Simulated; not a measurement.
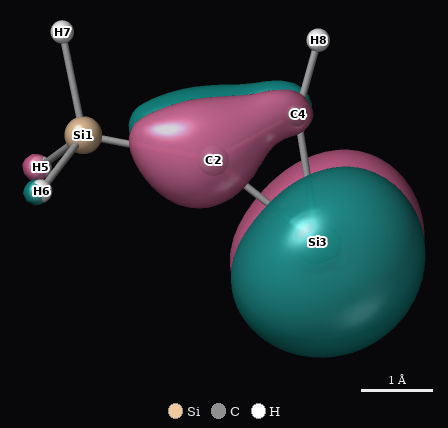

Figure 1: C₂H₄Si₂. The LUMO at ±0.1 Å⁻³ᐟ² (teal and pink are the two phases), seen across its widest extent.

These are results of RKS revPBE/cc-pVDZ, not measurements.

```xyz
8

Si    0.5952    0.9903    0.4925
C    -0.1578   -0.3836   -0.5576
Si   -0.4503   -1.2749   -2.2028
C    -0.9554   -1.4834   -0.4279
H     2.0988    0.9144    0.3738
H     0.1317    2.3208   -0.0510
H     0.2057    0.8847    1.9509
H    -1.4679   -1.9683    0.4222
```

**What is the character of this orbital?**

By Hirshfeld shares it lies mainly on Si3 (about 75 %) and C2 (about 15 %). Its energy is −2.53 eV.

Run time: the revPBE/cc-pVDZ relaxation behind this (8 atoms in its input) took 29 s on one thread of Arm Neoverse V1, with a peak memory of 0.12 GiB. The host was shared, and the program was a development build.
